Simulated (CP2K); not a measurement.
# C2H7B− (SMILES [BH2-]CC) at PM6

Aim: the vertical electron affinity of C2H7B− at PM6, from 2 runs. 

The results are computed with CP2K 2026.2.

2 further runs of the same task are left out: 1 that didn't finish, 1 set aside as unsound or not needed.

## Step 1: The molecule

C2H7B−: 10 atoms, total charge -1, spin state doublet. As SMILES, `[BH2-]CC`. Geometry: relaxed at GFN2-xTB.

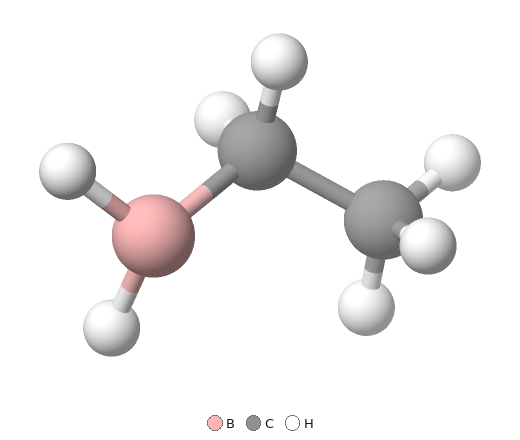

The structure, seen from a chosen angle (boron pink, carbon grey, hydrogen white).

## Step 2: Energy and gradient at PM6

Input file qs.inp:

```
&GLOBAL
  PROJECT_NAME qs
  RUN_TYPE ENERGY_FORCE
  PRINT_LEVEL MEDIUM
&END GLOBAL

&FORCE_EVAL
  METHOD Quickstep
  &DFT
    CHARGE -1
    MULTIPLICITY 2
    UKS T
    # Quickstep
    &QS
      METHOD PM6
      EPS_DEFAULT 1.0E-10
      &SE
        &COULOMB
          CUTOFF [angstrom] 50
          RC_RANGE [angstrom] 0
        &END COULOMB
        &EXCHANGE
          CUTOFF [angstrom] 50
          RC_RANGE [angstrom] 0
        &END EXCHANGE
      &END SE
    &END QS
    &POISSON
      PERIODIC NONE
      POISSON_SOLVER ANALYTIC
    &END POISSON
    # self-consistent field
    &SCF
      SCF_GUESS ATOMIC
      EPS_SCF 1.0E-06
      MAX_SCF 100
      &DIAGONALIZATION
        ALGORITHM STANDARD
      &END DIAGONALIZATION
      &MIXING
        METHOD DIRECT_P_MIXING
        ALPHA 0.4
      &END MIXING
    &END SCF
    &PRINT
      &MOMENTS
        PERIODIC F
        REFERENCE COM
        MAX_MOMENT 1
      &END MOMENTS
      &MO ON
        ENERGIES T
        OCCUPATION_NUMBERS T
        NDIGITS 6
        &EACH
          QS_SCF 0
        &END EACH
        ADD_LAST NUMERIC
      &END MO
      &HIRSHFELD OFF
      &END HIRSHFELD
    &END PRINT
  &END DFT
  &SUBSYS
    # box in angstrom
    &CELL
      ABC 19.3 19.7 18.9
      PERIODIC NONE
    &END CELL
    &COORD
      B     -1.063020     0.937660    -0.525950
      C      0.408910     0.257820    -0.261940
      C      0.394820    -0.840850     0.809190
      H     -1.876700     0.170780    -1.062180
      H     -0.998360     2.034400    -1.100020
      H      1.140520     1.019910     0.056130
      H      0.855460    -0.205740    -1.172190
      H      1.382490    -1.302420     0.972700
      H      0.052970    -0.438350     1.765350
      H     -0.297090    -1.633200     0.518910
    &END COORD
    &TOPOLOGY
      &CENTER_COORDINATES
      &END CENTER_COORDINATES
    &END TOPOLOGY
  &END SUBSYS
  # extra output
  &PRINT
    &FORCES ON
    &END FORCES
  &END PRINT
&END FORCE_EVAL
```

Run with:

```sh
$ OMP_NUM_THREADS=1 cp2k.psmp qs.inp > qs.out
```

Standard output:

```text
CP2K| version string:                                       CP2K version 2026.2
[...]
 GLOBAL| Method name                                                        CP2K
[...]
 GLOBAL| Run type                                                   ENERGY_FORCE
[...]
                             - Atoms:                                         10
[...]
                             - Spherical basis functions:                     19
[...]
 Number of electrons:                                                         10
[...]
     1 P_Mix/Diag. 0.40E+00    0.0     0.43494912        -9.2602491170 -9.26E+00
[...]
    19 DIIS/Diag.  0.27E-06    0.0     0.00000066       -14.5121644450 -1.28E-11
  *** SCF run converged in    19 steps ***
  Core-core repulsion energy [eV]:                            907.42684623668117
  Core Hamiltonian energy [eV]:                              -616.96117725004751
  Two-electron integral energy [eV]:                        -1370.72349257630253
  Electronic energy [eV]:                                   -1302.32292353819889
  Total energy [eV]:                                         -394.89607730151755
  Atomic reference energy [eV]:                               395.18953551224104
  Heat of formation [kcal/mol]:                                 6.76730764122508
[...]
 SE_DIPOLE| Moment [Debye]         -4.49493976       3.83670053      -1.64354005
 SE_DIPOLE| Derivative [a.u.]       0.00000000       0.00000000       0.00000000
 ENERGY| Total FORCE_EVAL ( QS ) energy [hartree]            -14.512164444969901
 FORCES| Atomic forces [hartree/bohr]
 FORCES|   Atom     x               y               z               |f|
 FORCES|      1  1.25315164E-02 -8.59408672E-03 -3.30764326E-02   3.63998300E-02
 FORCES|      2 -5.24008544E-03  1.01277977E-03  1.64038792E-03   5.58346584E-03
 FORCES|      3 -1.14767490E-03 -1.25690227E-03  1.08230279E-03   2.01701272E-03
 FORCES|      4  1.77558219E-02  1.70684381E-02  1.75976117E-02   3.02700633E-02
 FORCES|      5 -1.17204493E-03 -2.39883278E-02  1.75878136E-02   2.97681835E-02
 FORCES|      6 -5.67002161E-03  3.91567504E-03 -1.97226659E-03   7.16739085E-03
 FORCES|      7 -9.64500679E-03  7.46936408E-03 -6.40295850E-04   1.22158722E-02
 FORCES|      8 -4.10124143E-03  3.84490602E-03 -2.17128435E-03   6.02643836E-03
 FORCES|      9 -1.41178406E-03  8.33648825E-04 -2.49153488E-04   1.65836728E-03
 FORCES|     10 -1.89947922E-03 -3.05495116E-04  2.01316826E-04   1.93439320E-03
 FORCES| Sum    -1.52655666E-16 -9.71445147E-17  1.80411242E-16
 FORCES| Total atomic force                                       2.55517172E-16
[...]
```

It took 0.3 s on 1 thread of Arm Neoverse V1, shared host.

## Step 3: Singlet [C2H7B]2−

Input file gas.inp:

```
&FORCE_EVAL
    METHOD Quickstep
    &DFT
        CHARGE -2
        ! Quickstep
        &QS
            METHOD PM6
            EPS_DEFAULT 1.0E-10
            &SE
                &COULOMB
                    CUTOFF [angstrom] 50
                    RC_RANGE [angstrom] 0
                &END COULOMB
                &EXCHANGE
                    CUTOFF [angstrom] 50
                    RC_RANGE [angstrom] 0
                &END EXCHANGE
            &END SE
        &END QS
        &POISSON
            PERIODIC NONE
            POISSON_SOLVER ANALYTIC
        &END POISSON
        ! SCF settings
        &SCF
            SCF_GUESS ATOMIC
            EPS_SCF 1.0E-06
            MAX_SCF 50
            &OT
                MINIMIZER DIIS
                PRECONDITIONER FULL_SINGLE_INVERSE
            &END OT
            &OUTER_SCF
                EPS_SCF 1.0E-06
                MAX_SCF 8
            &END OUTER_SCF
        &END SCF
        ! extra output
        &PRINT
            &MOMENTS
                PERIODIC F
                REFERENCE COM
                MAX_MOMENT 1
            &END MOMENTS
            &MO_CUBES
                NLUMO 1
                NHOMO -1
                WRITE_CUBE F
            &END MO_CUBES
            &HIRSHFELD OFF
            &END HIRSHFELD
        &END PRINT
    &END DFT
    &SUBSYS
        &CELL
            ABC 19.3 19.7 18.9
            PERIODIC NONE
        &END CELL
        &COORD
            B     -1.063020     0.937660    -0.525950
            C      0.408910     0.257820    -0.261940
            C      0.394820    -0.840850     0.809190
            H     -1.876700     0.170780    -1.062180
            H     -0.998360     2.034400    -1.100020
            H      1.140520     1.019910     0.056130
            H      0.855460    -0.205740    -1.172190
            H      1.382490    -1.302420     0.972700
            H      0.052970    -0.438350     1.765350
            H     -0.297090    -1.633200     0.518910
        &END COORD
        &TOPOLOGY
            &CENTER_COORDINATES
            &END CENTER_COORDINATES
        &END TOPOLOGY
    &END SUBSYS
    ! extra output
    &PRINT
        &FORCES ON
        &END FORCES
    &END PRINT
&END FORCE_EVAL

&GLOBAL
    PROJECT gas
    RUN_TYPE ENERGY_FORCE
    PRINT_LEVEL MEDIUM
&END GLOBAL
```

Run with:

```sh
$ OMP_NUM_THREADS=1 cp2k.psmp -i gas.inp > gas.out 2>&1
```

Standard output:

```text
CP2K| version string:                                       CP2K version 2026.2
[...]
 GLOBAL| Method name                                                        CP2K
[...]
 GLOBAL| Run type                                                   ENERGY_FORCE
[...]
                             - Atoms:                                         10
[...]
                             - Spherical basis functions:                     19
[...]
 Number of electrons:                                                         20
[...]
     1 OT DIIS     0.80E-01    0.0     0.26620889       -10.5454462793 -1.05E+01
[...]
    12 OT DIIS     0.80E-01    0.0     0.00000031       -14.2638931692 -8.40E-11
  *** SCF run converged in    12 steps ***
  Core-core repulsion energy [eV]:                            907.42684623668117
  Core Hamiltonian energy [eV]:                              -629.56557029513567
  Two-electron integral energy [eV]:                        -1332.00309651424368
  Electronic energy [eV]:                                   -1295.56711855225763
  Total energy [eV]:                                         -388.14027231557640
  Atomic reference energy [eV]:                               395.18953551224104
  Heat of formation [kcal/mol]:                               162.55988400591977
[...]
 SE_DIPOLE| Moment [Debye]         -9.02883318       7.62303256      -2.58011520
 SE_DIPOLE| Derivative [a.u.]       0.00000000       0.00000000       0.00000000
 *** WARNING in qs_scf_post_se.F:140 :: Printing of MO cube files not ***
 *** implemented for Semi-Empirical method.                           ***
 ENERGY| Total FORCE_EVAL ( QS ) energy [hartree]            -14.263893169187856
 FORCES| Atomic forces [hartree/bohr]
 FORCES|   Atom     x               y               z               |f|
 FORCES|      1  1.13608665E-02 -6.24840136E-03 -1.47915000E-02   1.96697809E-02
 FORCES|      2 -2.92088801E-02  1.82938762E-02 -1.50765498E-02   3.76181730E-02
 FORCES|      3  3.98610521E-03 -1.34789191E-02  9.81545639E-03   1.71439050E-02
 FORCES|      4  2.67928345E-02  2.15364338E-02  1.34781344E-02   3.69233540E-02
 FORCES|      5  8.14535409E-04 -3.37919934E-02  1.47254514E-02   3.68700584E-02
 FORCES|      6 -3.89204886E-03  4.63031114E-03 -1.09300056E-03   6.14674514E-03
 FORCES|      7 -1.96458890E-03  1.15207442E-03 -1.88081004E-03   2.95369793E-03
 FORCES|      8 -2.84436752E-03  2.40445250E-03 -1.27879019E-03   3.93790843E-03
 FORCES|      9 -2.80730172E-03  2.71466347E-03 -3.50115077E-03   5.24484484E-03
 FORCES|     10 -2.23715449E-03  2.78750236E-03 -3.97240831E-04   3.59622439E-03
 FORCES| Sum    -3.74700271E-16 -7.97972799E-17 -2.42861287E-16
 FORCES| Total atomic force                                       4.53596190E-16
[...]
```

Run time: 0.72 s. Hardware: 1 thread of Arm Neoverse V1, shared host.

## Step 4: Results

Level: PM6.

```
                                                    quantity           value
                                doublet C2H7B−: total energy    -14.51216 Eh
          doublet C2H7B−: HOMO energy (highest over α and β)        -1.08 eV
   doublet C2H7B−: heat of formation at this unrelaxed shape    6.8 kcal/mol
                    doublet C2H7B−: largest force on an atom      1.872 eV/Å
                             singlet [C2H7B]2−: total energy    -14.26389 Eh
singlet [C2H7B]2−: heat of formation at this unrelaxed shape  162.6 kcal/mol
                 singlet [C2H7B]2−: largest force on an atom      1.934 eV/Å
         vertical electron affinity (to the singlet dianion)       -6.756 eV
```

In words: The dianion lies 6.76 eV (156 kcal/mol) above the anion: the electron isn't bound at this level. The largest force (doublet C2H7B−) is 1.87 eV/Å: the shape isn't a stationary point for this species at this level.
